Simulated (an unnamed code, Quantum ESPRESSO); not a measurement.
# Quantum ESPRESSO and the unnamed code on the carriers of ZrC (invented, zincblende type)

Wanted: the same band-edge quantities of ZrC (invented, zincblende type) from two programs at one cell.

Method: DFT PBE, scalar-relativistic, plane waves, PseudoDojo stringent norm-conserving pseudopotentials, in the first sound run; inputs show where later runs differ, in Quantum ESPRESSO 7.5 and the unnamed code.

### Step 1. The structure

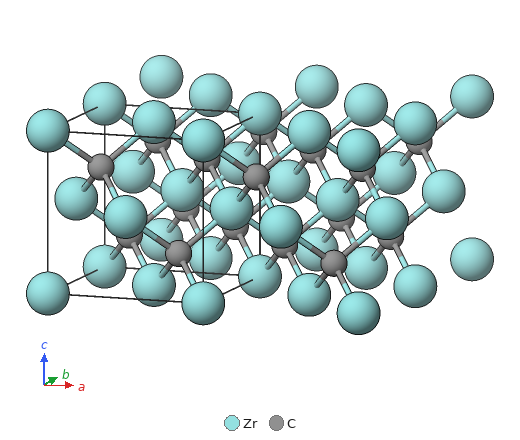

Start, viewed slightly off an axis; zirconium light teal, carbon grey. 2×2×1 cells are drawn. This picture shows the conventional cell, with its axes. Bonds to atoms that aren't drawn are left out. Some periodic images of atoms are drawn too.

### Step 2. Ground state, Quantum ESPRESSO

The self-consistent density of the unstrained cell, on which its band runs build.

File scf.in:

```
&control
   calculation = 'scf'
   prefix = 'x'
   outdir = './tmp'
   pseudo_dir = './pseudo'
   tprnfor = .true.
   tstress = .true.
/
&system
   ibrav = 0
   nat = 2
   ntyp = 2
   ecutwfc = 82.0
   occupations = 'fixed'
   nbnd = 10
/
&electrons
   conv_thr = 1.0d-12
   mixing_beta = 0.7
   electron_maxstep = 100
/
ATOMIC_SPECIES
 Zr     91.2240  Zr.upf
 C      12.0110  C.upf
CELL_PARAMETERS angstrom
     0.000000000    2.545836114    2.545836114
     2.545836114    0.000000000    2.545836114
     2.545836114    2.545836114    0.000000000
ATOMIC_POSITIONS crystal
 Zr     0.000000000   0.000000000   0.000000000
 C      0.250000000   0.250000000   0.250000000
K_POINTS automatic
 10 10 10 0 0 0
```

On the command line:

```sh
$ OMP_NUM_THREADS=1 mpirun -n 4 pw.x -nk 4 -in scf.in > scf.out
```

The program printed:

```text
Program PWSCF v.7.5

     This program is part of the open-source Quantum ESPRESSO suite
     for quantum simulation of materials; please cite
         "P. Giannozzi et al., J. Phys.:Condens. Matter 21 395502 (2009);
         "P. Giannozzi et al., J. Phys.:Condens. Matter 29 465901 (2017);
         "P. Giannozzi et al., J. Chem. Phys. 152 154105 (2020);
     in publications or presentations arising from this work. More details at

     Message from routine setup:
     using ibrav=0 with symmetry is DISCOURAGED, use correct ibrav instead

     G-vector sticks info
     --------------------
     sticks:   dense  smooth     PW     G-vecs:    dense   smooth      PW
     Sum        1039    1039    313                22227    22227    3695

     Using Slab Decomposition

     bravais-lattice index     =            0
     lattice parameter (alat)  =       6.8037  a.u.
     unit-cell volume          =     222.6988 (a.u.)^3
     number of atoms/cell      =            2
     number of atomic types    =            2
     number of electrons       =        16.00
     number of Kohn-Sham states=           10
     kinetic-energy cutoff     =      82.0000  Ry
     charge density cutoff     =     328.0000  Ry
     scf convergence threshold =      1.0E-12
     mixing beta               =       0.7000
     number of iterations used =            8  plain     mixing
     Exchange-correlation= PBE
                           (   1   4   3   4   0   0   0)

     celldm(1)=   6.803687  celldm(2)=   0.000000  celldm(3)=   0.000000
     celldm(4)=   0.000000  celldm(5)=   0.000000  celldm(6)=   0.000000

     crystal axes: (cart. coord. in units of alat)
               a(1) = (   0.000000   0.707107   0.707107 )
               a(2) = (   0.707107   0.000000   0.707107 )
               a(3) = (   0.707107   0.707107   0.000000 )

     reciprocal axes: (cart. coord. in units 2 pi/alat)
               b(1) = ( -0.707107  0.707107  0.707107 )
               b(2) = (  0.707107 -0.707107  0.707107 )
               b(3) = (  0.707107  0.707107 -0.707107 )

     PseudoPot. # 1 for Zr read from file:
     ./pseudo/Zr.upf
     Pseudo is Norm-conserving + core correction, Zval = 12.0
     Using radial grid of 1622 points,  6 beta functions with:
                l(1) =   0
                l(2) =   0
                l(3) =   1
                l(4) =   1
                l(5) =   2
                l(6) =   2

     PseudoPot. # 2 for C  read from file:
     ./pseudo/C.upf
     Pseudo is Norm-conserving + core correction, Zval =  4.0
     Using radial grid of 1248 points,  4 beta functions with:
                l(1) =   0
                l(2) =   0
                l(3) =   1
                l(4) =   1

     atomic species   valence    mass     pseudopotential
     Zr               12.00    91.22400     Zr( 1.00)
     C                 4.00    12.01100     C ( 1.00)

     24 Sym. Ops. (no inversion) found

   Cartesian axes

     site n.     atom                  positions (alat units)
         1        Zr     tau(   1) = (   0.0000000   0.0000000   0.0000000  )
         2        C      tau(   2) = (   0.3535534   0.3535534   0.3535534  )

     number of k points=    47
                       cart. coord. in units 2pi/alat
        k(    1) = (   0.0000000   0.0000000   0.0000000), wk =   0.0020000
        k(    2) = (   0.0707107   0.0707107  -0.0707107), wk =   0.0160000
        k(    3) = (   0.1414214   0.1414214  -0.1414214), wk =   0.0160000
        k(    4) = (   0.2121320   0.2121320  -0.2121320), wk =   0.0160000
        k(    5) = (   0.2828427   0.2828427  -0.2828427), wk =   0.0160000
        k(    6) = (  -0.3535534  -0.3535534   0.3535534), wk =   0.0080000
        k(    7) = (   0.1414214  -0.0000000   0.0000000), wk =   0.0120000
        k(    8) = (   0.2121320   0.0707107  -0.0707107), wk =   0.0480000
        k(    9) = (   0.2828427   0.1414214  -0.1414214), wk =   0.0480000
        k(   10) = (   0.3535534   0.2121320  -0.2121320), wk =   0.0480000
        k(   11) = (  -0.2828427  -0.4242641   0.4242641), wk =   0.0480000
        k(   12) = (  -0.2121320  -0.3535534   0.3535534), wk =   0.0480000
        k(   13) = (  -0.1414214  -0.2828427   0.2828427), wk =   0.0480000
        k(   14) = (  -0.0707107  -0.2121320   0.2121320), wk =   0.0480000
        k(   15) = (   0.0000000  -0.1414214   0.1414214), wk =   0.0240000
        k(   16) = (   0.2828427  -0.0000000   0.0000000), wk =   0.0120000
[...]
k(   40) = (   0.0000000  -0.2828427   0.4242641), wk =   0.0480000
        k(   41) = (  -0.1414214  -0.5656854   0.7071068), wk =   0.0480000
        k(   42) = (  -0.0707107  -0.4949747   0.6363961), wk =   0.0960000
        k(   43) = (   0.0000000  -0.4242641   0.5656854), wk =   0.0480000
        k(   44) = (  -0.7071068   0.1414214   0.0000000), wk =   0.0240000
        k(   45) = (  -0.1414214  -0.4242641   0.7071068), wk =   0.0480000
        k(   46) = (  -0.0707107  -0.3535534   0.6363961), wk =   0.0480000
        k(   47) = (  -0.7071068   0.2828427   0.0000000), wk =   0.0240000

     Dense  grid:    22227 G-vectors     FFT dimensions: (  40,  40,  40)

     Initial potential from superposition of free atoms

     starting charge      15.9976, renormalised to      16.0000
     Starting wfcs are   14 randomized atomic wfcs

     per-process dynamical memory:    23.3 Mb

     Self-consistent Calculation

     iteration #  1     ecut=    82.00 Ry     beta= 0.70
     Davidson diagonalization with overlap
     ethr =  1.00E-02,  avg # of iterations =  2.0

     total energy              =    -112.82369664 Ry
     estimated scf accuracy    <       0.98597321 Ry

     iteration #  2     ecut=    82.00 Ry     beta= 0.70
     Davidson diagonalization with overlap
     ethr =  6.16E-03,  avg # of iterations =  4.1

     total energy              =    -113.02674136 Ry
     estimated scf accuracy    <       1.92947754 Ry

     iteration #  3     ecut=    82.00 Ry     beta= 0.70
     Davidson diagonalization with overlap
     ethr =  6.16E-03,  avg # of iterations =  2.9

     total energy              =    -113.29790410 Ry
     estimated scf accuracy    <       0.03440632 Ry

     iteration #  4     ecut=    82.00 Ry     beta= 0.70
     Davidson diagonalization with overlap
     ethr =  2.15E-04,  avg # of iterations =  4.8

     total energy              =    -113.31914943 Ry
     estimated scf accuracy    <       0.01638371 Ry

     iteration #  5     ecut=    82.00 Ry     beta= 0.70
     Davidson diagonalization with overlap
     ethr =  1.02E-04,  avg # of iterations =  4.0

     total energy              =    -113.32469723 Ry
[...]
Davidson diagonalization with overlap
     ethr =  8.77E-11,  avg # of iterations =  3.9

     total energy              =    -113.32530017 Ry
     estimated scf accuracy    <          6.0E-10 Ry

     iteration # 13     ecut=    82.00 Ry     beta= 0.70
     Davidson diagonalization with overlap
     ethr =  3.75E-12,  avg # of iterations =  4.2

     total energy              =    -113.32530017 Ry
     estimated scf accuracy    <          5.5E-11 Ry

     iteration # 14     ecut=    82.00 Ry     beta= 0.70
     Davidson diagonalization with overlap
     ethr =  3.41E-13,  avg # of iterations =  3.2

     total energy              =    -113.32530017 Ry
     estimated scf accuracy    <          8.8E-12 Ry

     iteration # 15     ecut=    82.00 Ry     beta= 0.70
     Davidson diagonalization with overlap
     ethr =  1.00E-13,  avg # of iterations =  3.4

     End of self-consistent calculation

          k = 0.0000 0.0000 0.0000 (  2741 PWs)   bands (ev):

   -37.2124 -15.1251 -15.1251 -15.1251   0.9327   8.4998   8.4998   8.4998
    13.8380  13.8382

          k = 0.0707 0.0707-0.0707 (  2761 PWs)   bands (ev):

   -37.2088 -15.1674 -15.1309 -15.1309   1.0660   8.3366   8.5801   8.5801
    13.7299  13.7299

          k = 0.1414 0.1414-0.1414 (  2788 PWs)   bands (ev):

   -37.1993 -15.2763 -15.1459 -15.1459   1.4062   8.0739   8.7740   8.7740
    13.5869  13.5869

          k = 0.2121 0.2121-0.2121 (  2800 PWs)   bands (ev):

   -37.1875 -15.4074 -15.1644 -15.1644   1.7975   8.0362   8.9658   8.9658
    13.7085  13.7085

          k = 0.2828 0.2828-0.2828 (  2803 PWs)   bands (ev):

   -37.1779 -15.5109 -15.1793 -15.1793   2.0758   8.2777   9.0694   9.0694
    14.1684  14.1684

          k =-0.3536-0.3536 0.3536 (  2788 PWs)   bands (ev):

   -37.1742 -15.5499 -15.1849 -15.1849   2.1700   8.4617   9.0953   9.0953
    14.5195  14.5199

          k = 0.1414-0.0000 0.0000 (  2770 PWs)   bands (ev):

   -37.2076 -15.1674 -15.1398 -15.1398   1.1107   8.2199   8.6455   8.6455
    13.4153  13.9493

          k = 0.2121 0.0707-0.0707 (  2785 PWs)   bands (ev):

   -37.2000 -15.2483 -15.1574 -15.1516   1.3832   7.9734   8.8132   8.8430
    13.0689  13.9956

          k = 0.2828 0.1414-0.1414 (  2802 PWs)   bands (ev):

   -37.1890 -15.3680 -15.1768 -15.1705   1.7598   7.8950   8.9742   9.0623
    13.0186  14.1087

          k = 0.3536 0.2121-0.2121 (  2791 PWs)   bands (ev):

   -37.1787 -15.4763 -15.1927 -15.1907   2.0741   8.1187   9.0449   9.1959
    13.4116  14.4287

          k =-0.2828-0.4243 0.4243 (  2804 PWs)   bands (ev):

   -37.1730 -15.5339 -15.2098 -15.1938   2.2243   8.4494   9.0242   9.2286
    13.8736  14.5325

          k =-0.2121-0.3536 0.3536 (  2809 PWs)   bands (ev):

   -37.1743 -15.5210 -15.2148 -15.1850   2.1932   8.4258   8.9889   9.1946
    13.9676  14.2398

          k =-0.1414-0.2828 0.2828 (  2783 PWs)   bands (ev):

   -37.1819 -15.4426 -15.2054 -15.1676   1.9816   8.1035   8.9918   9.0874
    13.3798  14.2658

          k =-0.0707-0.2121 0.2121 (  2796 PWs)   bands (ev):

   -37.1929 -15.3276 -15.1839 -15.1481   1.6287   7.9752   8.8913   8.9131
    13.1889  13.9237

          k = 0.0000-0.1414 0.1414 (  2772 PWs)   bands (ev):

   -37.2032 -15.2218 -15.1554 -15.1341   1.2691   8.1298   8.6817   8.7419
    13.3848  13.8255

          k = 0.2828-0.0000 0.0000 (  2790 PWs)   bands (ev):

   -37.1949 -15.2749 -15.1781 -15.1781   1.5679   7.6964   9.0703   9.0703
    12.4981  14.2578

          k = 0.3536 0.0707-0.0707 (  2801 PWs)   bands (ev):

[...]
k = 0.4243 0.1414-0.1414 (  2773 PWs)   bands (ev):

[...]
k =-0.2121-0.4950 0.4950 (  2800 PWs)   bands (ev):

[...]
k =-0.1414-0.4243 0.4243 (  2787 PWs)   bands (ev):

[...]
k =-0.0707-0.3536 0.3536 (  2797 PWs)   bands (ev):

[...]
k = 0.0000-0.2828 0.2828 (  2804 PWs)   bands (ev):

[...]
k = 0.4243 0.0000-0.0000 (  2794 PWs)   bands (ev):

[...]
k = 0.4950 0.0707-0.0707 (  2795 PWs)   bands (ev):

[...]
k =-0.1414-0.5657 0.5657 (  2799 PWs)   bands (ev):

[...]
k =-0.0707-0.4950 0.4950 (  2802 PWs)   bands (ev):

[...]
k =-0.0000-0.4243 0.4243 (  2792 PWs)   bands (ev):

[...]
k = 0.5657-0.0000 0.0000 (  2790 PWs)   bands (ev):

[...]
k =-0.0707-0.6364 0.6364 (  2794 PWs)   bands (ev):

[...]
k = 0.0000-0.5657 0.5657 (  2812 PWs)   bands (ev):

[...]
k =-0.7071 0.0000 0.0000 (  2778 PWs)   bands (ev):

[...]
k = 0.2828 0.1414 0.0000 (  2800 PWs)   bands (ev):

[...]
k = 0.3536 0.2121-0.0707 (  2784 PWs)   bands (ev):

[...]
k =-0.2828-0.4243 0.5657 (  2785 PWs)   bands (ev):

[...]
k =-0.2121-0.3536 0.4950 (  2796 PWs)   bands (ev):

[...]
k = 0.4243 0.1414-0.0000 (  2796 PWs)   bands (ev):

[...]
k =-0.2121-0.4950 0.6364 (  2793 PWs)   bands (ev):

[...]
k =-0.1414-0.4243 0.5657 (  2794 PWs)   bands (ev):

[...]
k =-0.0707-0.3536 0.4950 (  2782 PWs)   bands (ev):

[...]
k = 0.0000-0.2828 0.4243 (  2790 PWs)   bands (ev):

   -37.1731 -15.4423 -15.2978 -15.1995   2.2778   8.1530   8.9005   9.6598
    12.8113  14.1238

          k =-0.1414-0.5657 0.7071 (  2797 PWs)   bands (ev):

   -37.1661 -15.4900 -15.2851 -15.2596   2.4856   7.4213   9.9353  10.4439
    11.7239  14.6354

          k =-0.0707-0.4950 0.6364 (  2797 PWs)   bands (ev):

   -37.1629 -15.4855 -15.3308 -15.2638   2.5750   7.7269   9.8563  10.6188
    11.4919  14.1765

          k = 0.0000-0.4243 0.5657 (  2799 PWs)   bands (ev):

   -37.1633 -15.4543 -15.3734 -15.2478   2.5646   8.1156   9.4555  10.4486
    11.5330  13.9441

          k =-0.7071 0.1414 0.0000 (  2806 PWs)   bands (ev):

   -37.1617 -15.5159 -15.3000 -15.2785   2.5999   7.3906  10.4351  10.7678
    11.3637  14.4136

          k =-0.1414-0.4243 0.7071 (  2781 PWs)   bands (ev):

   -37.1648 -15.4628 -15.3397 -15.2521   2.5252   8.0679   9.2161  10.4637
    11.8516  13.8889

          k =-0.0707-0.3536 0.6364 (  2790 PWs)   bands (ev):

   -37.1628 -15.4537 -15.3648 -15.2637   2.5811   8.2267   9.2368  10.6571
    11.4406  13.9031

          k =-0.7071 0.2828 0.0000 (  2782 PWs)   bands (ev):

   -37.1616 -15.4646 -15.3531 -15.2806   2.6148   7.9910   9.6406  10.7324
    11.2982  13.8649

     highest occupied, lowest unoccupied level (ev):    10.7812   11.2713

!    total energy              =    -113.32530017 Ry
     estimated scf accuracy    <          3.0E-13 Ry

     The total energy is the sum of the following terms:
     one-electron contribution =     -22.91398659 Ry
     hartree contribution      =      18.09830463 Ry
     xc contribution           =     -24.26776921 Ry
     ewald contribution        =     -84.24184900 Ry

     convergence has been achieved in  15 iterations

     Forces acting on atoms (cartesian axes, Ry/au):

     atom    1 type  1   force =    -0.00000000   -0.00000000    0.00000000
     atom    2 type  2   force =     0.00000000    0.00000000   -0.00000000

     Total force =     0.000000     Total SCF correction =     0.000000

     Computing stress (Cartesian axis) and pressure

          total   stress  (Ry/bohr**3)                   (kbar)     P=       -0.46
  -0.00000312  -0.00000000   0.00000000           -0.46       -0.00        0.00
  -0.00000000  -0.00000312   0.00000000           -0.00       -0.46        0.00
   0.00000000   0.00000000  -0.00000312            0.00        0.00       -0.46

     Writing all to output data dir ./tmp/x.save/ :
     XML data file, charge density, pseudopotentials, collected wavefunctions

   JOB DONE.
```

It took 7.6 s on 4 MPI ranks of Arm Neoverse V2, shared host; peak memory 0.08 GiB.

Numbers from this step:

```yaml
free_energy: -1541.8693 eV
energy_per_atom: -770.9346 eV
volume_per_atom: 16.50 Å³
pressure: -0.04600 GPa
gap_on_the_ground_state_mesh: 0.4901 eV
```

At this level the gap is 0.49 eV on the k-mesh of the self-consistent run, which can miss the band edges.

(Continued in part 2 of 4.)

[Launcher and loader lines and one remark on files are left out of these logs.]

[Logs are printed without paths, hosts, clocks, repeated set-up lines and the standing remarks that a program may print on its own settings, such as how far it seeks lower states.]

[Hosts, paths, dates, database ids (printed as entryN), source tags and the programs' standing remarks are cut or masked in the printed files.]
